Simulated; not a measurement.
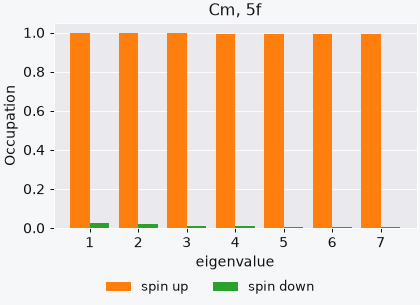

Eigenvalues of the local occupation matrix of the f shell (Löwdin-orthogonalised atomic projectors).

System: CmSi$_{2}$, space group I4/mmm, 3 atoms in the cell, MoSi2 type.

DFT PBE+U, scalar-relativistic, plane waves, PAW, Ueff = 4 eV on Cm f, spin-polarised, 6×6×6 k mesh.

### How many states of the shell are filled, counting eigenvalues over 0.6?

Counting eigenvalues over 0.6 as filled, Cm has 7 filled f states (f⁷), 7 up and 0 down; the eigenvalues sum to 7.0.

The run may have settled in a state above the lowest, so this need not be the ground state. The structure was built from a prototype or by substitution, so it need not be a known phase. The k mesh is coarse for this system. Spin-orbit coupling is left out, which matters for Cm.

The PBE+U single point behind this (3 atoms in its input) took 4.4 s (wall time) on 2 threads (processor not recorded). The program was a development build.
